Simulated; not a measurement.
# Tl2Re: one candidate structure

Where does Tl2Re go from the start given, random cell with space group P4/nmm (No. 129)?

Computed with an electronic-structure code (DFT PBE, scalar-relativistic, plane waves, PAW, unless a step's input says otherwise).

## 1. The system as given

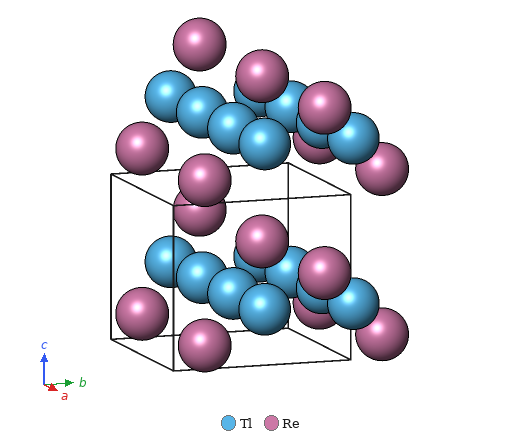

The starting structure, seen slightly off an axis (thallium blue, rhenium pink). 2×1×2 cells are drawn. Atoms on the faces are drawn again on the opposite ones.

As a file:

```
Tl Re
1.0
     5.60876    0.00000    0.00000
     0.00000    5.60876    0.00000
     0.00000    0.00000    5.00951
Tl Re
4 2
Direct
  0.25000 0.25000 0.50000
  0.75000 0.25000 0.50000
  0.25000 0.75000 0.50000
  0.75000 0.75000 0.50000
  0.50000 0.00000 0.25000
  0.00000 0.50000 0.75000
```

## 2. Coarse relaxation

Input file input.yaml:

```yaml
crystal:
  lattice:
    - [5.6087607416, 0.0, 0.0]
    - [0.0, 5.6087607416, 0.0]
    - [0.0, 0.0, 5.009512066]
  atoms:
    - { symbol: Tl, position: [0.25, 0.25, 0.5] }
    - { symbol: Tl, position: [0.75, 0.25, 0.5] }
    - { symbol: Tl, position: [0.25, 0.75, 0.5] }
    - { symbol: Tl, position: [0.75, 0.75, 0.5] }
    - { symbol: Re, position: [0.5, 0.0, 0.25] }
    - { symbol: Re, position: [0.0, 0.5, 0.75] }
basis:
  ecutwfc: 420
kpoints:
  mp_grid: { grid: [4, 4, 4] }
hamiltonian:
  xc: pbe
scf:
  occupations: { method: gaussian, width: 0.1 }
  lower_state_search: "off"
output:
  forces: true
  stress: true
  eigenvalues: true
relax:
  adjacent_minimum: "off"
  f_tol: 0.04
  max_steps: 70
  cell: { stress_tol: 0.4 }
```

Command:

```bash
$ dft run input.yaml --threads 1 --pin off --max-ram 2560MiB --backend cpu --events-out ev --progress --plain --runs-dir out
```

The log of the run:

```text
Warning: RAYON_NUM_THREADS=1 ignored (pool sized by the plan → 1); use --threads N
Engine: dft, aarch64-unknown-linux-gnu
Pseudopotentials: kind: paw
Pseudopotential: Tl, paw, valence charge 13, recommended cutoff 420 eV (normal), Tl.paw
Pseudopotential: Re, paw, valence charge 15, recommended cutoff 420 eV (normal), Re.paw
Functional definition: PBE
  parameter kappa = 0.804
  parameter beta = 0.06672455060314922
  exchange = pbe_x(kappa = kappa, mu = beta*pi^2/3)
  correlation = pbe_c(beta = beta)
Crystal: 6 atoms, lattice volume = 157.590 Å³
Basis set: ecut = 420 eV, 3109 PW (Γ), exchange–correlation on 80×80×72 points (8 copies of the dense FFT grid, shifted against one another)
Bands: 50, of which v1, the nominal top of the filled ones, is band 41 counted from 1 (40 counted from 0)
Symmetry: 16 space group operations
Space group: P4/nmm (ITA 129), of the structure as read, at distance tolerance 5.4e-5 Å
k-points: 18 of 64
Non-local potential: Tl, projectors of the file, l = 0: 2, l = 1: 2, l = 2: 2, l = 3: 1
Non-local potential: Re, projectors of the file, l = 0: 3, l = 1: 2, l = 2: 2, l = 3: 1
PAW form: soft (Blöchl's): semilocal exchange-correlation on the pseudo side does not see the compensation charge
PAW one-centre angular grid: Tl, 590 points (default); XC on 64 Gauss nodes
PAW one-centre angular grid: Re, 590 points (default); XC on 64 Gauss nodes
Initial density: superposition of atomic densities (neutral atoms: chi_scale 0, normalization atom), corrected by the library's trained network
Initial wavefunctions: pseudopotential atomic-orbital guess
Functional: x = pbe(κ = 0.804, μ = 0.2195149727645171), c = pbe(β = 0.06672455060314922)
SCF iter   1: F=—  HF=-67493.760049 eV  |F-HF|=—  |Δ(HF+E_count)|=         —  Δρ=1.21e-2  dr2=1.37e-1  ethr=1.77e-3  ⟨swp⟩=6.8  Hψ=3765  notcnv=0
preconditioner: auto → LDOS  [metal: Δε(μ)=0.040 eV  Ē_g=11.267 eV  σ=0.100 eV  W_gap=0.21  n_scr=30 (ndim 8)  ℏωp=24.0 eV  f_vac=0.060  D(μ)=6.36/eV (n_scr^D=48)  β→1.0]
SCF iter   2: F=—  HF=-67493.760677 eV  |F-HF|=—  |Δ(HF+E_count)|=   6.28e-4  Δρ=5.49e-3  dr2=7.23e-2  ethr=1.67e-4  ⟨swp⟩=2.0  Hψ=1860  notcnv=0  defer=46
SCF iter   3: F=—  HF=-67493.749904 eV  |F-HF|=—  |Δ(HF+E_count)|=   1.08e-2  Δρ=1.79e-3  dr2=6.88e-3  ethr=8.82e-5  ⟨swp⟩=2.0  Hψ=1660  notcnv=0  defer=46
SCF iter   4: F=—  HF=-67493.748804 eV  |F-HF|=—  |Δ(HF+E_count)|=   1.10e-3  Δρ=4.31e-4  dr2=3.42e-4  ethr=8.39e-6  ⟨swp⟩=2.0  Hψ=1013  notcnv=0  defer=46
SCF iter   5: F=—  HF=-67493.748869 eV  |F-HF|=—  |Δ(HF+E_count)|=   6.54e-5  Δρ=1.64e-4  dr2=4.77e-5  ethr=4.17e-7  ⟨swp⟩=2.0  Hψ=1557  notcnv=0  defer=46
SCF iter   6: F=—  HF=-67493.748905 eV  |F-HF|=—  |Δ(HF+E_count)|=   3.58e-5  Δρ=2.50e-5  dr2=1.68e-6  ethr=5.82e-8  ⟨swp⟩=3.0  Hψ=1623  notcnv=0  defer=46
SCF iter   7: F=—  HF=-67493.748906 eV  |F-HF|=—  |Δ(HF+E_count)|=   7.18e-7  Δρ=9.05e-6  dr2=1.93e-7  ethr=2.05e-9  ⟨swp⟩=2.0  Hψ=1476  notcnv=0  defer=46
SCF iter   8: F=-67493.748906 eV  HF=-67493.748906 eV  |F-HF|=9.30e-9  |Δ(HF+E_count)|=   1.12e-7  Δρ=2.79e-6  dr2=1.45e-8  ethr=1.22e-10  ⟨swp⟩=9.4  Hψ=3572  notcnv=0
SCF 1 converged in 8 iterations: F = -67493.748906 eV  dr2 = 1.45e-8
relax step   1: F+E_penalty+E_count = -67493.74890571 eV  Δ(F+E_penalty+E_count) = +0.000e0 eV  max|allowed force component| = 1.318e1 eV/Å  Δτ_max = 0.0000 Å  P = +49.497 GPa  Ω = 157.590 Å³  (8 SCF iters, dr2 threshold 1.00e-7 eV, accepted)
[... from here on, the SCF cycles and remarks between the steps are left out ...]
relax step   2: F+E_penalty+E_count = -67500.12929926 eV  Δ(F+E_penalty+E_count) = -6.380e0 eV  max|allowed force component| = 4.722e0 eV/Å  Δτ_max = 0.1951 Å  P = +18.045 GPa  Ω = 170.834 Å³  energy of the carried Pulay correction = -7.032e-3 eV  (8 SCF iters, dr2 threshold 6.00e-7 eV, accepted)
relax step   3: F+E_penalty+E_count = -67502.12458509 eV  Δ(F+E_penalty+E_count) = -1.995e0 eV  max|allowed force component| = 2.282e0 eV/Å  Δτ_max = 0.1036 Å  P = +7.524 GPa  Ω = 175.486 Å³  energy of the carried Pulay correction = -9.371e-3 eV  (7 SCF iters, dr2 threshold 6.00e-7 eV, accepted)
relax step   4: F+E_penalty+E_count = -67503.10273592 eV  Δ(F+E_penalty+E_count) = -9.782e-1 eV  max|allowed force component| = 1.227e0 eV/Å  Δτ_max = 0.0972 Å  P = +2.423 GPa  Ω = 175.158 Å³  energy of the carried Pulay correction = -9.208e-3 eV  (7 SCF iters, dr2 threshold 6.00e-7 eV, accepted)
relax step   5: F+E_penalty+E_count = -67503.77942229 eV  Δ(F+E_penalty+E_count) = -6.767e-1 eV  max|allowed force component| = 8.086e-1 eV/Å  Δτ_max = 0.0941 Å  P = +0.141 GPa  Ω = 170.723 Å³  energy of the carried Pulay correction = -6.976e-3 eV  (7 SCF iters, dr2 threshold 6.00e-7 eV, accepted)
relax step   6: F+E_penalty+E_count = -67504.43607503 eV  Δ(F+E_penalty+E_count) = -6.567e-1 eV  max|allowed force component| = 6.385e-1 eV/Å  Δτ_max = 0.0846 Å  P = -0.685 GPa  Ω = 164.589 Å³  energy of the carried Pulay correction = -3.788e-3 eV  (7 SCF iters, dr2 threshold 6.00e-7 eV, accepted)
relax step   7: F+E_penalty+E_count = -67505.12790646 eV  Δ(F+E_penalty+E_count) = -6.918e-1 eV  max|allowed force component| = 6.558e-1 eV/Å  Δτ_max = 0.0733 Å  P = -0.758 GPa  Ω = 158.121 Å³  energy of the carried Pulay correction = -2.930e-4 eV  (6 SCF iters, dr2 threshold 6.00e-7 eV, accepted)
relax step   8: F+E_penalty+E_count = -67505.86697439 eV  Δ(F+E_penalty+E_count) = -7.391e-1 eV  max|allowed force component| = 8.721e-1 eV/Å  Δτ_max = 0.0697 Å  P = -0.401 GPa  Ω = 151.480 Å³  energy of the carried Pulay correction = +3.448e-3 eV  (6 SCF iters, dr2 threshold 6.00e-7 eV, accepted)
relax step   9: F+E_penalty+E_count = -67506.57867269 eV  Δ(F+E_penalty+E_count) = -7.117e-1 eV  max|allowed force component| = 1.092e0 eV/Å  Δτ_max = 0.0732 Å  P = +1.218 GPa  Ω = 144.560 Å³  energy of the carried Pulay correction = +7.521e-3 eV  (6 SCF iters, dr2 threshold 6.00e-7 eV, accepted)
relax step  10: F+E_penalty+E_count = -67507.09136862 eV  Δ(F+E_penalty+E_count) = -5.127e-1 eV  max|allowed force component| = 1.055e0 eV/Å  Δτ_max = 0.0934 Å  P = +4.635 GPa  Ω = 137.638 Å³  energy of the carried Pulay correction = +1.179e-2 eV  (6 SCF iters, dr2 threshold 6.00e-7 eV, accepted)
relax step  11: F+E_penalty+E_count = -67507.17798198 eV  Δ(F+E_penalty+E_count) = -8.661e-2 eV  max|allowed force component| = 4.405e-1 eV/Å  Δτ_max = 0.0608 Å  P = +8.443 GPa  Ω = 133.954 Å³  energy of the carried Pulay correction = +1.414e-2 eV  (6 SCF iters, dr2 threshold 6.00e-7 eV, accepted)
relax step  12: F+E_penalty+E_count = -67507.32091560 eV  Δ(F+E_penalty+E_count) = -1.429e-1 eV  max|allowed force component| = 6.667e-2 eV/Å  Δτ_max = 0.0198 Å  P = -3.885 GPa  Ω = 145.221 Å³  energy of the carried Pulay correction = +7.124e-3 eV  (6 SCF iters, dr2 threshold 6.00e-7 eV, accepted)
relax step  13: F+E_penalty+E_count = -67507.38607828 eV  Δ(F+E_penalty+E_count) = -6.516e-2 eV  max|allowed force component| = 2.542e-1 eV/Å  Δτ_max = 0.0206 Å  P = -0.202 GPa  Ω = 141.320 Å³  energy of the carried Pulay correction = +9.493e-3 eV  (6 SCF iters, dr2 threshold 6.00e-7 eV, accepted)
relax step  14: F+E_penalty+E_count = -67507.42040037 eV  Δ(F+E_penalty+E_count) = -3.432e-2 eV  max|allowed force component| = 3.149e-2 eV/Å  Δτ_max = 0.2000 Å  P = +0.120 GPa  Ω = 140.156 Å³  energy of the carried Pulay correction = +1.021e-2 eV  (5 SCF iters, dr2 threshold 6.00e-7 eV, accepted)
relax step  15: F+E_penalty+E_count = -67507.71294128 eV  Δ(F+E_penalty+E_count) = -2.925e-1 eV  max|allowed force component| = 2.924e-2 eV/Å  Δτ_max = 0.0000 Å  P = +3.188 GPa  Ω = 140.156 Å³  stress off target by 4.70e0 GPa  SCF on the basis re-selected at this cell (its energy is not comparable with the rows above)  (7 SCF iters)
relax step  16: F+E_penalty+E_count = -67507.85543512 eV  Δ(F+E_penalty+E_count) = -1.425e-1 eV  max|allowed force component| = 3.582e-3 eV/Å  Δτ_max = 0.1225 Å  P = +1.924 GPa  Ω = 143.836 Å³  energy of the carried Pulay correction = -1.681e-3 eV  (6 SCF iters, dr2 threshold 6.00e-7 eV, accepted)
relax step  17: F+E_penalty+E_count = -67507.82327018 eV  Δ(F+E_penalty+E_count) = +3.216e-2 eV  max|allowed force component| = 2.013e-2 eV/Å  Δτ_max = 0.1956 Å  P = +0.629 GPa  Ω = 149.209 Å³  energy of the carried Pulay correction = -4.046e-3 eV  (6 SCF iters, dr2 threshold 6.00e-7 eV, rejected (line search))
relax step  18: F+E_penalty+E_count = -67507.89819875 eV  Δ(F+E_penalty+E_count) = -4.276e-2 eV  max|allowed force component| = 1.150e-3 eV/Å  Δτ_max = 0.0954 Å  P = -0.134 GPa  Ω = 147.996 Å³  energy of the carried Pulay correction = -3.562e-3 eV  (7 SCF iters, accepted)
relax step  19: F+E_penalty+E_count = -67507.90191993 eV  Δ(F+E_penalty+E_count) = -3.721e-3 eV  max|allowed force component| = 9.684e-4 eV/Å  Δτ_max = 0.0000 Å  P = -0.142 GPa  Ω = 147.996 Å³  stress off target by 2.11e-1 GPa  SCF on the basis re-selected at this cell (its energy is not comparable with the rows above)  (4 SCF iters)
basis re-selected at this cell: Δ(F+E_penalty+E_count) = -3.721e-3 eV, ΔP = -0.008 GPa vs the last step (what re-selecting the basis moved, of the pressure what is left beyond the Pulay correction that the steps carried, after the strain that the cell walked since its last selection, with what the two solves' SCF thresholds leave and, on support functions, any second-order correction that the steps lacked; it is no measure of the basis error at this ecutwfc). The dense FFT grid was sized anew with the basis: this SCF ran on 48×48×20 points, the steps before it on 48×48×24, so part of this shift can come from that change (see relax.cell in the input reference). This SCF's stress stands 2.11e-1 GPa from its target on what of the cell is left free (relax.cell.stress_tol is 4.00e-1 GPa) and its largest allowed force component is 9.68e-4 eV/Å (relax.f_tol is 4.00e-2 eV/Å): within both
SCF converged after 4 iterations
Free energy (F): -67507.901920 eV
Harris-Foulkes:  -67507.901920 eV  (|F-HF|=2.08e-9)
Internal energy: -67507.896288 eV  (E = F + TS)
E sigma→0 (E₀):  -67507.899104 eV
Entropy (-TS):   -0.005632 eV (-0.939 meV/atom)
Fermi energy:    12.932915 eV
--- Per-component energies (eV) ---
  E_band       = -330.267209
  E_kinetic    = 2419.283060
  E_local      = -6713.016036  (includes V_loc(G=0)·N_el)
  E_nonlocal   = 1371.875453
  E_hartree    = 2577.590632
  E_xc         = -1722.720613
  E_vxc        = -1167.972340  (∫ρ·V_xc dr)
  E_paw        = -57987.207399  (= ΣΔE_a)
  E_vpaw       = -1395.620053  (= ΣTr[D̂ρ^β])
  E_aug_tail   = -0.000018  (compensation charges beyond the density's cutoff)
  E_ewald      = -7453.701367
  E_smearing   = -0.005632  (= −TS)
  E_closure    = -0.000000  (closes the sum)
  Σ components = -67507.901920   (vs F -67507.901920, Δ=0.00e0)
--- Forces (eV/Å), atoms counted from 1 ---
  atom   1  Tl     0.00000000    -0.00000000    -0.00000000
  atom   2  Tl    -0.00000000    -0.00000000     0.00000000
  atom   3  Tl     0.00000000     0.00000000    -0.00000000
  atom   4  Tl    -0.00000000     0.00000000     0.00000000
  atom   5  Re    -0.00000000     0.00000000    -0.00096844
  atom   6  Re     0.00000000    -0.00000000     0.00096844
  max |Σ_I F_I| component: 5.05e-29 eV/Å
--- Stress (GPa, compression-positive) ---
       -0.107476       0.000000       0.000000
        0.000000      -0.107476       0.000000
        0.000000       0.000000      -0.210875
  P = ⅓ Tr σ = -0.1419 GPa (-1.419 kbar)
--- Band table (eV; the first three rows and the last of 18) ---
  k-point 0: bands = ["-66.9824", "-66.9823", "-28.8862", "-28.8862", "-28.8832", "-28.8832", "-28.7292", "-28.7287", "0.1767", "0.2421", "0.2421", "0.2588", "0.6898", "0.7579", "1.0393", "1.0393", "1.1171", "1.1171", "1.1613", "1.4070", "1.4070", "1.4225", "1.4379", "1.4869", "1.5231", "1.5231", "1.5361", "1.5422", "2.5901", "5.1325", "5.1325", "6.0262", "6.5241", "8.7810", "9.8370", "10.4236", "10.5573", "10.7672", "10.7672", "11.9570", "13.2207", "13.2207", "13.6753", "13.7080", "13.7080", "14.7230", "15.6464", "16.2312", "16.2312", "18.5983"]
[... 3 lines left out ...]
--- Relaxed structure (17 steps of the walk, 16 accepted, 2 SCFs on fresh bases) ---
  F+E_penalty+E_count = -67507.90191993 eV   max|allowed force component| = 9.684e-4 eV/Å   (the final SCF, on the basis selected at the relaxed cell)
  cell:  # Å, volume = 147.9957 Å³
    - [7.100888186997663, 4.578955807459649e-33, -1.3024041712054128e-32]
    - [-2.2205377262994206e-33, 7.100888186997663, 2.2045232941484484e-33]
    - [-1.078408746586645e-32, 1.968988614526698e-33, 2.9351055861654776]
  atoms:
    - { symbol: Tl, position: [0.24999999999999997, 0.24999999999999997, 0.5] }
    - { symbol: Tl, position: [0.7499999999999999, 0.24999999999999997, 0.5] }
    - { symbol: Tl, position: [0.24999999999999997, 0.7499999999999999, 0.5] }
    - { symbol: Tl, position: [0.7499999999999999, 0.7499999999999999, 0.5] }
    - { symbol: Re, position: [0.49999999999999994, -4.447829468970071e-34, 0.05688233415848832] }
    - { symbol: Re, position: [7.635735430042664e-34, 0.49999999999999994, 0.943117665841512] }
```

It took 2.6 min on 1 thread of Arm Neoverse V2, shared host; peak memory 0.45 GiB.

Step by step:

```csv
step,E - E(step 1) (eV/cell),largest force component (eV/Å),pressure (GPa),volume (Å³)
1,0.0000,13.1755,49.50,157.59
2,-6.3804,4.7218,18.05,170.83
3,-8.3757,2.2821,7.52,175.49
4,-9.3538,1.2269,2.42,175.16
5,-10.0305,0.8086,0.14,170.72
6,-10.6872,0.6385,-0.68,164.59
7,-11.3790,0.6558,-0.76,158.12
8,-12.1181,0.8721,-0.40,151.48
9,-12.8298,1.0920,1.22,144.56
10,-13.3425,1.0549,4.63,137.64
11,-13.4291,0.4405,8.44,133.95
12,-13.5720,0.0667,-3.88,145.22
13,-13.6372,0.2542,-0.20,141.32
14,-13.6715,0.0315,0.12,140.16
15,-13.9640,0.0292,3.19,140.16
16,-14.1065,0.0036,1.92,143.84
17,-14.0744,0.0201,0.63,149.21
18,-14.1493,0.0011,-0.13,148.00
19,-14.1530,0.0010,-0.14,148.00
```

Step 1 is the start. Steps 15, 19 each repeat the geometry before them on a plane-wave basis chosen anew, so the energy can jump there without any move. Step 17 was tried and not accepted.

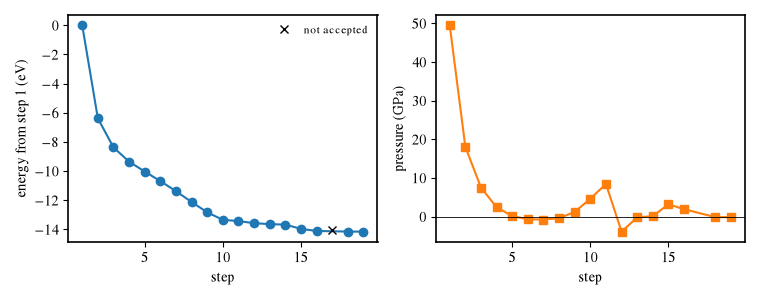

Energy and pressure along the relaxation.

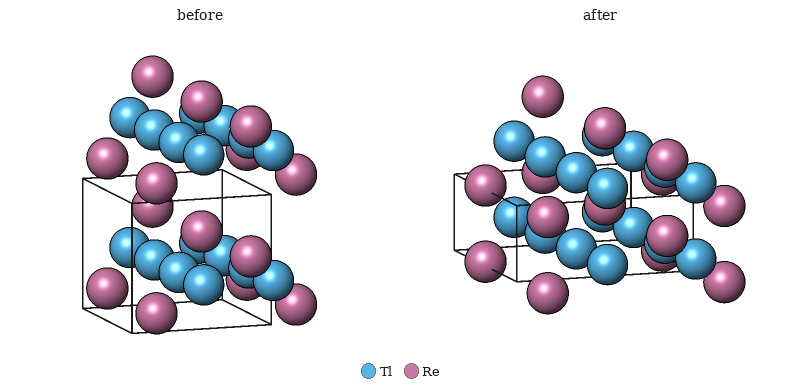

The structure before (left) and after (right) the relaxation, drawn at the same scale.

|  | before | after | change |
| --- | --- | --- | --- |
| a (Å) | 5.609 | 7.101 | +26.6 % |
| b (Å) | 5.609 | 7.101 | +26.6 % |
| c (Å) | 5.010 | 2.935 | -41.4 % |
| volume (Å³/atom) | 26.27 | 24.67 | -6.1 % |
| shortest distance (Å) | 2.345 | 2.827 | +20.6 % |
| space group (0.01 Å) | P4/nmm | P4/nmm | same |

The run keeps the 16 symmetry operations of the start, so it could not have lowered the symmetry.

(Continued in part 2 of 3.)
